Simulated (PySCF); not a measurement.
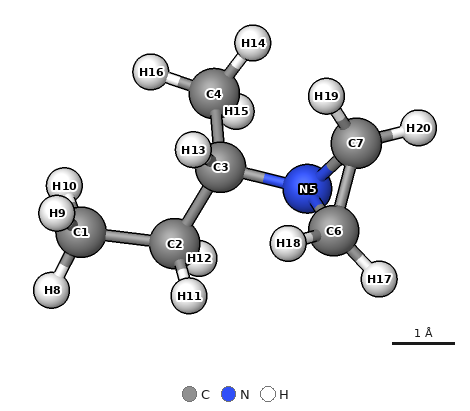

Figure 1. The structure as given in the input (ball-and-stick view, seen at a tilt; atoms are numbered from 1 in the order of the input). Bond lengths as drawn: C–C 1.48 to 1.53 Å, C–H 1.08 to 1.11 Å and C–N 1.44 to 1.45 Å.

# What a change does: NMR shielding calculation on C₆H₁₃N

System: C₆H₁₃N.
Method of the first run: GIAO PBE0/pcSseg-1 NMR shielding, non-relativistic, gas phase (PySCF 2.14.0).

The geometry comes from this level: GFN2-xTB. Text and figures count atoms from 1; the logs count them from 0 in places.

## Input, the first run
```
{"job": {"kind": "nmr", "xc": "PBE0", "basis": "pcSseg-1"}, "charge": 0, "multiplicity": 1}
C     -2.350269    -0.897450     0.233900
C     -0.976420    -0.879753    -0.423981
C     -0.069343     0.242639     0.090572
C     -0.585864     1.626775    -0.291257
N      1.240113     0.069950    -0.507459
C      2.159875    -0.852757     0.101251
C      2.382362     0.606744     0.181225
H     -2.907872    -1.773145    -0.090425
H     -2.256450    -0.935497     1.317625
H     -2.923588    -0.013240    -0.031960
H     -0.476023    -1.832862    -0.236385
H     -1.080533    -0.771377    -1.504559
H     -0.012426     0.174021     1.195393
H      0.135478     2.386041     0.002466
H     -0.724700     1.683438    -1.367511
H     -1.528929     1.835568     0.205061
H      2.744581    -1.450054    -0.584624
H      1.860810    -1.369698     1.008924
H      2.234765     1.087728     1.144061
H      3.129286     1.073608    -0.445354
```

The first line tells a small driver script what to run in PySCF; the rest is the geometry in Å.

Launched with:
```bash
OMP_NUM_THREADS=1 python <driver script> task.json out
```

Hardware: 1 CPU thread, shared host.

## Output (the first run)
```
coarse grid: 15640 points
cycle   1  E = -290.6935882775  dE =  7.801e-01  |g| = 4.190e-01  |ddm| = 3.770e+00
cycle   2  E = -290.6890009473  dE =  4.587e-03  |g| = 4.530e-01  |ddm| = 8.467e-01
cycle   3  E = -290.7415558386  dE = -5.255e-02  |g| = 5.613e-02  |ddm| = 4.552e-01
cycle   4  E = -290.7419906648  dE = -4.348e-04  |g| = 3.159e-02  |ddm| = 6.137e-02
cycle   5  E = -290.7421942342  dE = -2.036e-04  |g| = 5.161e-03  |ddm| = 2.907e-02
cycle   6  E = -290.7421995461  dE = -5.312e-06  |g| = 1.414e-03  |ddm| = 6.102e-03
final grid: 148080 points
cycle   7  E = -290.7841664199  dE = -5.925e-05  |g| = 9.823e-03  |ddm| = 3.459e-02
cycle   8  E = -290.7841587312  dE =  7.689e-06  |g| = 1.128e-02  |ddm| = 1.893e-02
cycle   9  E = -290.7841915731  dE = -3.284e-05  |g| = 9.898e-04  |ddm| = 1.059e-02
cycle  10  E = -290.7841917687  dE = -1.956e-07  |g| = 2.987e-04  |ddm| = 1.017e-03
cycle  11  E = -290.7841917862  dE = -1.754e-08  |g| = 6.228e-05  |ddm| = 2.675e-04
cycle  12  E = -290.7841917870  dE = -7.475e-10  |g| = 2.594e-05  |ddm| = 8.134e-05
converged SCF energy = -290.7841917870

GIAO shielding tensors (ppm)
atom      isotropic    diamagn.    paramagn.     s11        s22        s33       span
  0 C      173.816     247.185     -73.368    164.280    170.140    187.029     22.749
  1 C      152.995     247.852     -94.857    140.458    146.923    171.604     31.145
  2 C      116.537     247.566    -131.028     82.676    112.436    154.500     71.824
  3 C      165.537     248.207     -82.670    151.495    158.191    186.926     35.431
  4 N      219.104     320.000    -100.896    123.818    240.630    292.865    169.047
  5 C      160.235     254.109     -93.874    109.650    171.527    199.527     89.877
  6 C      160.297     255.559     -95.262    109.550    171.685    199.656     90.106
  7 H       30.569      28.246       2.323     25.780     27.661     38.266     12.486
  8 H       31.118      30.610       0.508     26.703     29.355     37.297     10.594
  9 H       30.741      30.267       0.475     25.566     30.219     36.439     10.874
 10 H       30.048      33.300      -3.252     24.147     31.697     34.299     10.152
 11 H       30.299      32.540      -2.241     26.561     29.811     34.525      7.964
 12 H       30.997      35.283      -4.286     28.182     30.518     34.292      6.110
 13 H       30.473      31.558      -1.085     25.289     29.906     36.224     10.935
 14 H       30.722      31.369      -0.647     27.391     28.305     36.470      9.079
 15 H       30.540      31.550      -1.010     25.258     29.616     36.746     11.488
 16 H       30.160      30.710      -0.551     23.954     25.929     40.596     16.641
 17 H       30.711      32.472      -1.761     26.022     28.845     37.266     11.244
 18 H       30.743      32.442      -1.700     25.965     28.839     37.423     11.458
 19 H       30.162      30.608      -0.446     23.863     25.990     40.633     16.771
```

For the second run the input was changed thus:
```diff
-"xc": "PBE0"
-"basis": "pcSseg-1"
+"xc": "OLYP"
+"basis": "def2-SVPD"
+"pop": true
+"scf": {"damp": 0.3}
```

What does this change do to the results?

The total energies belong to different models, so their difference says nothing on which is more stable or more accurate. The HOMO goes from −6.65 to −5.21 eV. The LUMO goes from 1.58 to −0.04 eV. The dipole moment goes from 1.08 to 0.92 D. Of all shieldings, the largest change is that of C4, by +7.1 ppm. The functional changes from PBE0 to OLYP. The SCF takes 15 iterations against 12. The basis functions go from 184 to 244.

## Output (the second run)
```
damping 0.30 in the first 6 cycles
final grid: 148080 points
cycle   1  E = -290.7593958419  dE =  4.543e-01  |g| = 5.546e-01  |ddm| = 7.005e+00
cycle   2  E = -290.8039465226  dE = -4.455e-02  |g| = 4.354e-01  |ddm| = 2.141e+00
cycle   3  E = -290.8178500878  dE = -1.390e-02  |g| = 3.736e-01  |ddm| = 1.681e+00
cycle   4  E = -290.8186404235  dE = -7.903e-04  |g| = 3.769e-01  |ddm| = 1.804e+00
cycle   5  E = -290.8131498501  dE =  5.491e-03  |g| = 4.175e-01  |ddm| = 2.029e+00
cycle   6  E = -290.6404090659  dE =  1.727e-01  |g| = 9.331e-01  |ddm| = 4.446e+00
cycle   7  E = -290.0375210790  dE =  6.029e-01  |g| = 1.902e+00  |ddm| = 6.393e+00
cycle   8  E = -290.8509463404  dE = -8.134e-01  |g| = 1.175e-01  |ddm| = 3.219e+00
cycle   9  E = -290.8529369963  dE = -1.991e-03  |g| = 9.147e-02  |ddm| = 4.298e-01
cycle  10  E = -290.8550570399  dE = -2.120e-03  |g| = 8.034e-03  |ddm| = 1.690e-01
cycle  11  E = -290.8550711219  dE = -1.408e-05  |g| = 3.839e-03  |ddm| = 3.376e-02
cycle  12  E = -290.8550746870  dE = -3.565e-06  |g| = 7.758e-04  |ddm| = 7.959e-03
cycle  13  E = -290.8550748272  dE = -1.402e-07  |g| = 1.877e-04  |ddm| = 2.060e-03
cycle  14  E = -290.8550748358  dE = -8.579e-09  |g| = 5.025e-05  |ddm| = 6.012e-04
cycle  15  E = -290.8550748364  dE = -6.097e-10  |g| = 1.783e-05  |ddm| = 1.253e-04
converged SCF energy = -290.8550748364

GIAO shielding tensors (ppm)
atom      isotropic    diamagn.    paramagn.     s11        s22        s33       span
  0 C      178.588     261.081     -82.494    169.086    176.014    190.664     21.578
  1 C      157.979     275.941    -117.962    146.402    152.941    174.594     28.192
  2 C      123.221     278.467    -155.246     91.564    119.630    158.470     66.907
  3 C      172.639     267.523     -94.884    159.134    166.939    191.844     32.711
  4 N      222.886     291.224     -68.337    137.280    242.890    288.490    151.210
  5 C      165.960     254.564     -88.603    118.327    178.034    201.520     83.193
  6 C      165.978     256.577     -90.599    118.044    177.992    201.897     83.853
  7 H       30.751      21.241       9.511     26.291     28.100     37.862     11.571
  8 H       31.236      32.363      -1.127     27.072     29.580     37.056      9.984
  9 H       30.898      30.467       0.431     26.057     30.456     36.182     10.125
 10 H       30.111      39.982      -9.871     24.490     31.963     33.881      9.391
 11 H       30.481      39.853      -9.371     26.961     30.178     34.306      7.345
 12 H       30.741      51.070     -20.329     27.907     30.233     34.082      6.175
 13 H       30.712      30.810      -0.098     25.824     30.306     36.006     10.183
 14 H       31.046      32.979      -1.933     27.954     28.835     36.349      8.395
 15 H       30.650      30.470       0.180     25.687     29.801     36.464     10.777
 16 H       30.305      35.094      -4.789     24.476     26.411     40.029     15.553
 17 H       30.788      33.876      -3.088     26.476     28.952     36.937     10.462
 18 H       30.840      31.881      -1.041     26.450     28.996     37.073     10.623
 19 H       30.298      34.486      -4.187     24.405     26.431     40.060     15.655
```

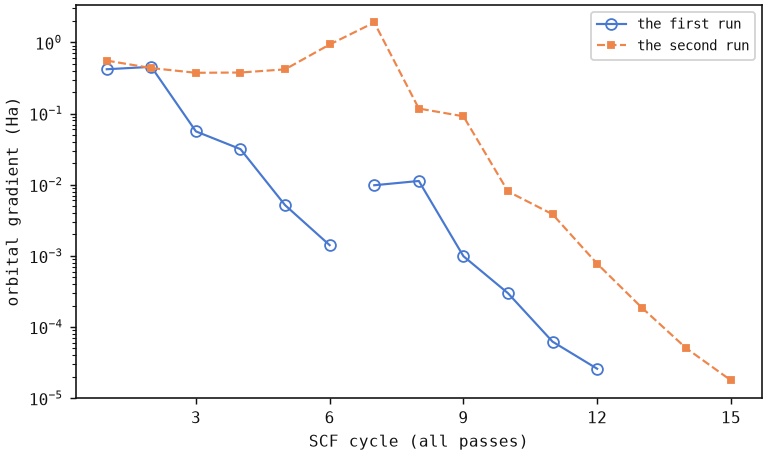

Figure 2. Convergence of the two runs: orbital gradient against the SCF cycle. A break in a curve parts two SCF passes (coarse and final grid). The first run takes 12 cycles in all, and the second run takes 15.

## The two runs side by side

| quantity | the first run | the second run |
| --- | --- | --- |
| outcome | converged | converged |
| total energy (hartree) | −290.784192 | −290.855075 |
| HOMO (eV) | −6.65 | −5.21 |
| LUMO (eV) | 1.58 | −0.04 |
| dipole moment (D) | 1.08 | 0.92 |
| shielding of C1 (ppm) | 173.8 | 178.6 |
| shielding of C2 (ppm) | 153.0 | 158.0 |
| shielding of C3 (ppm) | 116.5 | 123.2 |
| shielding of C4 (ppm) | 165.5 | 172.6 |
| shielding of N5 (ppm) | 219.1 | 222.9 |
| shielding of C6 (ppm) | 160.2 | 166.0 |
| shielding of C7 (ppm) | 160.3 | 166.0 |
| SCF iterations | 12 | 15 |
| basis functions | 184 | 244 |
| wall time (shared host) | 25 s | 63 s |

Hardware for the timed runs behind this: one thread of Arm Neoverse V1. The machines were shared with other jobs.
